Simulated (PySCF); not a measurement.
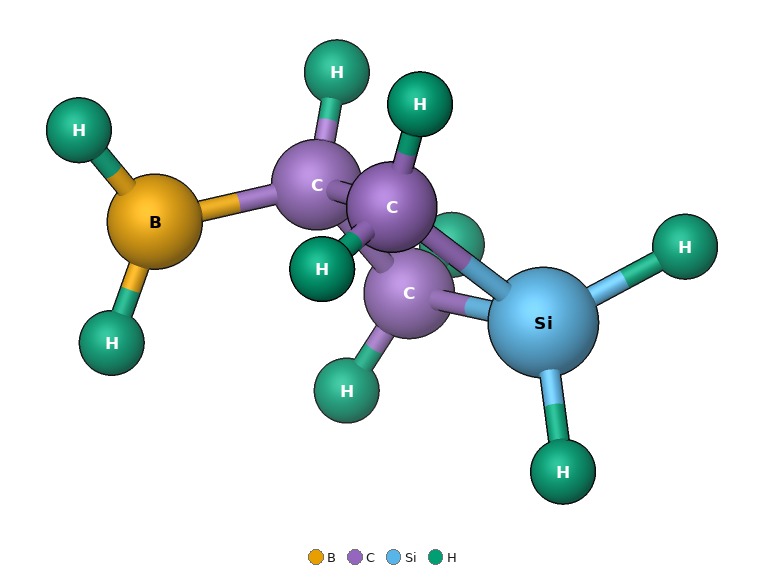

The computed structure is the end point of a GFN2-xTB optimisation. No frequency run is at hand to confirm it as a minimum. Method: PBE0/def2-SVPD, gas phase (PySCF 2.14.0). Excitations: vertical, linear response.

What does the calculation give?

The species is C3H9BSi (`BC1C[SiH2]C1`).
- dipole moment: 0.80 D
- HOMO energy (Kohn–Sham orbital): −7.63 eV
- LUMO energy (Kohn–Sham orbital): −1.13 eV
- HOMO–LUMO gap: 6.50 eV
- mean static polarisability: 75.1 bohr³
- lowest vertical singlet excitation: 5.06 eV
- its oscillator strength: 0.022
- brightest of the 8 lowest singlets: 5.89 eV
- its oscillator strength: 0.05

The geometry is semi-empirical. Around B, Si such bond lengths and angles can be off by a tenth of an ångström or more and by several degrees, and values that hang on the shape move with them.

Cost: a run of the TDDFT PBE0/def2-SVPD calculation behind this (14 atoms in its input) needed 32 s of wall time on one thread of Arm Neoverse N1, with a peak memory of 0.65 GiB. The host was shared with other jobs, which can slow a run.
